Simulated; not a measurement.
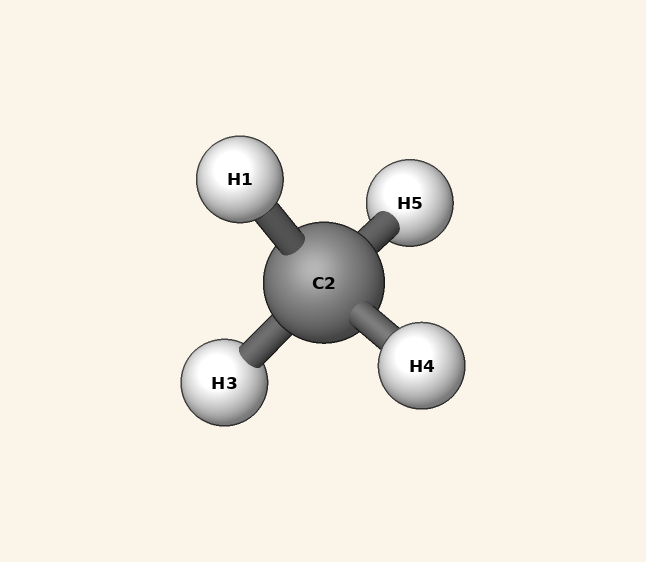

The questions are on Mulliken charges. Computed geometry: PBE0-D4/def2-TZVP optimisation. Method: RKS PBE0-D4/def2-TZVP.

Give the Mulliken charges atom by atom.

```
atom  value (e)
  H1       0.13
  C2      −0.53
  H3       0.13
  H4       0.13
  H5       0.13
```

Mulliken values depend strongly on the basis set and can even reverse the polarity of a bond.

The PBE0-D4/def2-TZVP vibrational analysis behind this (5 atoms in its input) took 3.4 s of wall time on 2 threads (processor not recorded). The program was a development build.
